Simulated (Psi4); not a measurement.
# SnH3F (SMILES [F][SnH3]): BHLYP/def2-TZVP (core potential)

Aim: the vertical singlet–triplet gap of SnH3F at BHLYP/def2-TZVP (core potential), from 2 runs. 

Program for the calculation: Psi4 1.11.

8 further runs of the same task are left out: 2 that didn't finish, 6 set aside as unsound or not needed.

## (1) Starting point

SnH3F has 5 atoms, charge 0, and is taken as a singlet. SMILES: `[F][SnH3]`. The coordinates come from a PBE0-D4/def2-TZVP relaxation.

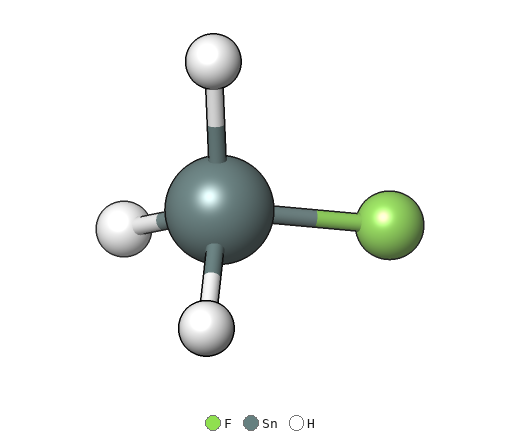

Viewed from a chosen angle; fluorine green, tin teal, hydrogen white.

## (2) A single-point energy at BHLYP/def2-TZVP (core potential)

File run.py:

```python
import psi4

psi4.set_memory('1600 MB')
psi4.set_num_threads(1)
psi4.core.set_output_file('psi4.out', False)

mol = psi4.geometry("""
F     -2.42829807     1.35739028     1.89917476
Sn     0.18972850    -0.12453295    -0.14928836
H     -0.99853128    -0.10355699    -3.13524461
H      0.60263366    -3.07363954     1.05938047
H      2.72895350     1.80506639     0.24755412
units bohr
symmetry c1
no_reorient
no_com
""")

options = {'basis': 'def2-TZVP', 'reference': 'rks', 'puream': True, 'e_convergence': 1e-09, 'd_convergence': 1e-08, 'scf_type': 'pk', 'dft_radial_points': 99, 'dft_spherical_points': 590}
psi4.set_options(options)

energy_value = psi4.energy('bhhlyp')
print(f'total energy {energy_value:.8f} hartree = {energy_value * 27.211386:.5f} eV')
for k, v in sorted(psi4.core.scalar_variables().items()):
    print(f'{k:45s} {v:18.10f}')
```

The run is started by

```bash
$ python run.py
```

psi4.out, cut to the lines that bear on the results:

```text
[...]
    !!!  WARNING: ECP capability is in beta. Please check occupations closely.  !!!
[...]
  Running in c1 symmetry.
[...]
  Nuclear repulsion =   80.464982179714667
[...]
  Multiplicity = 1
[...]
  Nalpha       = 17
  Nbeta        = 17
[...]
    Number of basis functions: 99
[...]
 WARNING: Atomic UHF is not converging! Try casting from a smaller basis or call Rob at CCMST.
   -------------------------
[...]
   @RKS iter   1:  -315.74299988320155   -1.56533e+00   6.39771e-03 DIIS/ADIIS
[...]
   @RKS iter  10:  -315.88660491175330   -1.64846e-11   4.44161e-09 DIIS
[...]
    Orbital Energies [Eh]
    ---------------------
    Doubly Occupied:
       1A    -25.241159     2A     -5.421115     3A     -3.706439
       4A     -3.703372     5A     -3.703371     6A     -1.284900
       7A     -1.170010     8A     -1.170009     9A     -1.165286
      10A     -1.165286    11A     -1.153392    12A     -0.608627
      13A     -0.473694    14A     -0.473694    15A     -0.468199
      16A     -0.393333    17A     -0.393327
[...]
  @RKS Final Energy:  -315.88660491175330
   => Energetics <=
    Nuclear Repulsion Energy =             80.4649821797146672
    One-Electron Energy =                -678.3282225440150341
    Two-Electron Energy =                 297.4221191574317800
    DFT Exchange-Correlation Energy =     -15.4454837048846940
    Empirical Dispersion Energy =           0.0000000000000000
    VV10 Nonlocal Energy =                  0.0000000000000000
    Total Energy =                       -315.8866049117532953
[...]
 Multipole Moments:
 ------------------------------------------------------------------------------------
     Multipole            Electronic (a.u.)      Nuclear  (a.u.)        Total (a.u.)
 ------------------------------------------------------------------------------------
 L = 1.  Multiply by 2.5417464519 to convert [e a0] to [Debye]
 Dipole X            :         16.1683808          -15.3475998            0.8207810
 Dipole Y            :         -8.5692296            8.1046575           -0.4645721
 Dipole Z            :        -12.6220498           11.9799189           -0.6421309
 Magnitude           :                                                    1.1409824
[...]
```

Standard output:

```text
total energy -315.88660491 hartree = -8595.71234 eV
CURRENT ENERGY                                   -315.8866049118
CURRENT REFERENCE ENERGY                         -315.8866049118
DD SOLVATION ENERGY                                 0.0000000000
DFT FUNCTIONAL TOTAL ENERGY                      -315.8866049118
DFT TOTAL ENERGY                                 -315.8866049118
DFT VV10 ENERGY                                     0.0000000000
DFT XC ENERGY                                     -15.4454837049
GRID ELECTRONS ALPHA                               17.0000005253
GRID ELECTRONS BETA                                17.0000005253
GRID ELECTRONS TOTAL                               34.0000010506
NUCLEAR REPULSION ENERGY                           80.4649821797
ONE-ELECTRON ENERGY                              -678.3282225440
PCM POLARIZATION ENERGY                             0.0000000000
PE ENERGY                                           0.0000000000
SCF ITERATION ENERGY                             -315.8866049118
SCF ITERATIONS                                     10.0000000000
SCF TOTAL ENERGY                                 -315.8866049118
TWO-ELECTRON ENERGY                               297.4221191574
XC GRID RADIAL POINTS                              99.0000000000
XC GRID SPHERICAL POINTS                          590.0000000000
XC GRID TOTAL POINTS                           280555.0000000000
```

It took 19 s on 1 thread of Intel Xeon Platinum 8259CL at 2.50GHz (Skylake/Cascade Lake), shared host; peak memory 0.72 GiB.

## (3) The triplet, same level

File job.py:

```python
import psi4

psi4.set_memory('1600 MB')
psi4.set_num_threads(1)
psi4.set_output_file('psi4.out', False)

molecule = psi4.geometry("""
0 3
F     -2.42829807     1.35739028     1.89917476
Sn     0.18972850    -0.12453295    -0.14928836
H     -0.99853128    -0.10355699    -3.13524461
H      0.60263366    -3.07363954     1.05938047
H      2.72895350     1.80506639     0.24755412
units bohr
symmetry c1
no_reorient
no_com
""")

psi4.set_options({
    'basis': 'def2-TZVP',
    'reference': 'uks',
    'puream': True,
    'e_convergence': 1e-09,
    'd_convergence': 1e-08,
    'scf_type': 'pk',
    'dft_radial_points': 99,
    'dft_spherical_points': 590,
    'maxiter': 200,
})

e_tot, wfn = psi4.energy('bhhlyp', molecule=molecule, return_wfn=True)
psi4.oeprop(wfn, 'LOWDIN_CHARGES', 'MULLIKEN_CHARGES', 'WIBERG_LOWDIN_INDICES')
print(f'bhhlyp energy: {e_tot:.10f} Eh')
```

The run is started by

```bash
$ python job.py
```

psi4.out, cut to the lines that bear on the results:

```text
[...]
    !!!  WARNING: ECP capability is in beta. Please check occupations closely.  !!!
[...]
  Running in c1 symmetry.
[...]
  Nuclear repulsion =   80.464982179714667
[...]
  Multiplicity = 3
[...]
  Nalpha       = 18
  Nbeta        = 16
[...]
    Number of basis functions: 99
[...]
 WARNING: Atomic UHF is not converging! Try casting from a smaller basis or call Rob at CCMST.
   -------------------------
[...]
   @UKS iter   1:  -315.39988107505525   -1.22221e+00   7.38758e-03 DIIS/ADIIS
[...]
   @UKS iter  43:  -315.62335745126683   -1.42620e-10   9.43565e-09 DIIS
[...]
   @S^2 Observed:                2.032122793E+00
[...]
  @UKS Final Energy:  -315.62335745126683
   => Energetics <=
    Nuclear Repulsion Energy =             80.4649821797146672
    One-Electron Energy =                -677.4526230703049805
    Two-Electron Energy =                 296.7518282820522586
    DFT Exchange-Correlation Energy =     -15.3875448427287207
    Empirical Dispersion Energy =           0.0000000000000000
    VV10 Nonlocal Energy =                  0.0000000000000000
    Total Energy =                       -315.6233574512668270
[...]
 Multipole Moments:
 ------------------------------------------------------------------------------------
     Multipole            Electronic (a.u.)      Nuclear  (a.u.)        Total (a.u.)
 ------------------------------------------------------------------------------------
 L = 1.  Multiply by 2.5417464519 to convert [e a0] to [Debye]
 Dipole X            :         16.1163126          -15.3475998            0.7687129
 Dipole Y            :         -8.4609569            8.1046575           -0.3562995
 Dipole Z            :        -12.1061108           11.9799189           -0.1261919
 Magnitude           :                                                    0.8566173
[...]
  Mulliken Charges: (a.u.)
   Center  Symbol    Alpha    Beta     Spin     Total
       1     F     4.83358  4.53375  0.29983 -0.36734
       2    SN    11.43072 10.41083  1.01989  0.15844
       3     H     0.47533  0.54690 -0.07156 -0.02223
       4     H     0.63022  0.25416  0.37607  0.11562
       5     H     0.63014  0.25436  0.37578  0.11550
   Total alpha = 18.00000, Total beta = 16.00000, Total charge =  0.00000
  Lowdin Charges: (a.u.)
   Center  Symbol    Alpha    Beta     Spin     Total
       1     F     4.78331  4.42189  0.36142 -0.20520
[...]
```

The script printed:

```text
bhhlyp energy: -315.6233574513 Eh
```

Run time: 1.7 min. Hardware: 1 thread of Intel Xeon Platinum 8259CL at 2.50GHz (Skylake/Cascade Lake), shared host; peak memory 0.72 GiB.

## (4) What came out

At BHLYP/def2-TZVP (core potential):

| quantity | value |
| --- | --- |
| singlet: total energy | -315.88660 Eh |
| singlet: dipole moment | 2.90 D |
| singlet: HOMO energy | -10.70 eV |
| singlet: LUMO energy | -0.14 eV |
| singlet: HOMO–LUMO gap | 10.56 eV |
| triplet: total energy | -315.62336 Eh |
| triplet: dipole moment | 2.18 D |
| triplet: HOMO energy (highest over α and β) | -3.64 eV |
| triplet: ⟨S²⟩ | 2.032 |
| vertical energy of the triplet above the singlet | 7.163 eV |

At this shape the triplet lies 7.16 eV (691 kJ/mol) above the singlet.
